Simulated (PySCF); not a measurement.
**doublet C2H5N+ at 6 levels**

Wanted: a comparison of 6 runs (UHF/3-21G, U-revPBE/def2-SVPD, U-wB97X/def2-SVPD, UB3LYP/def2-SVPD, UBLYP/def2-SVPD, UTPSS/def2-SVPD) of doublet C2H5N+. Input form: a Python script.

The results are computed with PySCF 2.14.0.

1 further run of the same task is left out (set aside as unsound or not needed).

**1. The structure to begin with**

The species is C2H5N+ (8 atoms), meant as a doublet with charge +1. As SMILES of the parent species, `C1CN1`. The shape is that of a GFN2-xTB optimisation. That shape belongs to the parent species and isn't relaxed for this state.

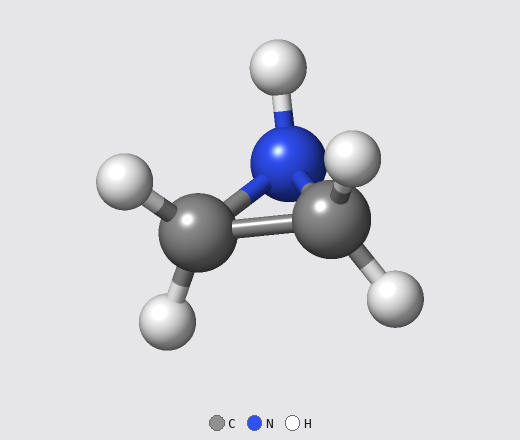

The structure, seen from a chosen angle (carbon grey, nitrogen blue, hydrogen white).

**2. The energy at UHF/3-21G (run 1)**

mol.xyz reads:

```xyz
8

C     -0.440320     0.368180    -0.532490
C      0.705550     0.036090     0.338370
N     -0.631410    -0.384560     0.684110
H     -0.530100    -0.127020    -1.492860
H     -0.842500     1.371820    -0.509460
H      1.116380     0.804500     0.978980
H      1.429340    -0.695250    -0.003690
H     -0.806940    -1.373750     0.537050
```

input.py reads:

```python
from pyscf import gto, scf

mol = gto.Mole()
mol.atom = 'mol.xyz'
mol.verbose = 3
mol.max_memory = 1860
mol.spin = 1
mol.charge = 1
mol.basis = '3-21g'
mol.build()

myscf = scf.UHF(mol)
myscf.conv_tol = 1e-10
myscf.kernel()
if not myscf.converged:
    myscf = myscf.newton().run(myscf.mo_coeff, myscf.mo_occ)

energy = myscf.e_tot
print('E = %.10f Eh' % energy)
```

Started as:

```
$ OMP_NUM_THREADS=1 python input.py
```

Standard output:

```text
converged SCF energy = -131.975664881761  <S^2> = 0.7591866  2S+1 = 2.0091656
E = -131.9756648818 Eh
```

It took 0.56 s on 1 thread of Arm Neoverse V2, shared host; peak memory 0.1 GiB.

**3. A single-point energy at U-revPBE/def2-SVPD (run 2)**

run.py reads:

```python
from pyscf import gto, dft

mol = gto.Mole()
mol.atom = '''
C       -0.440320       0.368180      -0.532490
C        0.705550       0.036090       0.338370
N       -0.631410      -0.384560       0.684110
H       -0.530100      -0.127020      -1.492860
H       -0.842500       1.371820      -0.509460
H        1.116380       0.804500       0.978980
H        1.429340      -0.695250      -0.003690
H       -0.806940      -1.373750       0.537050
'''
mol.max_memory = 1860
mol.charge = 1
mol.verbose = 3
mol.basis = 'def2-svpd'
mol.spin = 1
mol.build()

calc0 = dft.UKS(mol)
calc0.xc = 'revpbe'
calc0.grids.level = 5
calc0.conv_tol = 1e-10
calc0.kernel()
if not calc0.converged:
    calc0 = calc0.newton().run(calc0.mo_coeff, calc0.mo_occ)

energy = calc0.e_tot
print(f'total energy: {energy:.8f} hartree')
```

Started as:

```
$ OMP_NUM_THREADS=1 python run.py
```

Standard output:

```text
WARN: HOMO -0.293711673808943 >= LUMO -0.293711673808942

converged SCF energy = -133.448707224929  <S^2> = 0.75225589  2S+1 = 2.0022546
total energy: -133.44870722 hartree
```

Run time: 31 s. Hardware: 1 thread of Arm Neoverse V2, shared host; peak memory 0.52 GiB.

Runs 3 to 5 aren't shown in full; the table further down has their settings and results.

**4. A single-point energy at UTPSS/def2-SVPD (run 6)**

job.py reads:

```python
from pyscf import gto, dft

mol = gto.M(
    atom='''
C       -0.440320       0.368180      -0.532490
C        0.705550       0.036090       0.338370
N       -0.631410      -0.384560       0.684110
H       -0.530100      -0.127020      -1.492860
H       -0.842500       1.371820      -0.509460
H        1.116380       0.804500       0.978980
H        1.429340      -0.695250      -0.003690
H       -0.806940      -1.373750       0.537050
''',
    charge=1,
    max_memory=1860,
    spin=1,
    basis='def2-svpd',
    verbose=3,
)

myscf = dft.UKS(mol)
myscf.xc = 'tpss'
myscf.grids.level = 5
myscf.conv_tol = 1e-10
myscf.kernel()
if not myscf.converged:
    myscf = myscf.newton().run(myscf.mo_coeff, myscf.mo_occ)

e_tot = myscf.e_tot
print('Final energy', e_tot)
```

Started as:

```
$ OMP_NUM_THREADS=1 python job.py
```

Standard output:

```text
WARN: HOMO -0.298861359328439 >= LUMO -0.298861359328438

converged SCF energy = -133.512221972425  <S^2> = 0.75280144  2S+1 = 2.0027995
Final energy -133.51222197242484
```

It took 82 s on 1 thread of Arm Neoverse V2, shared host; peak memory 0.57 GiB.

**5. All runs side by side**

| run | level | integration grid | energy (Eh) | HOMO energy (eV) | LUMO energy (eV) | ⟨S²⟩ | wall time |
| --- | --- | --- | --- | --- | --- | --- | --- |
| 1 | UHF/3-21G | – | -131.975665 | -20.07 | -6.07 | 0.759 | 0.56 s |
| 2 | U-revPBE/def2-SVPD | 5 | -133.448707 | -15.04 | -13.31 | 0.752 | 31 s |
| 3 | U-wB97X/def2-SVPD | 5 | -133.443568 | -19.06 | -9.74 | 0.754 | 42 s |
| 4 | UB3LYP/def2-SVPD | 5 | -133.479719 | -16.32 | -12.47 | 0.753 | 33 s |
| 5 | UBLYP/def2-SVPD | 5 | -133.419253 | -14.91 | -13.32 | 0.752 | 32 s |
| 6 | UTPSS/def2-SVPD | 5 | -133.512222 | -15.18 | -13.15 | 0.753 | 82 s |

**6. Results**

```
                                 quantity          value
                      run 6: total energy  -133.51222 Eh
run 6: HOMO energy (highest over α and β)      -15.18 eV
 run 6: LUMO energy (lowest over α and β)      -13.15 eV
                              run 6: ⟨S²⟩          0.753
```

In words: Totals of different functionals can't be ranked against each other. All runs together took 3.7 min, the longest 82 s.
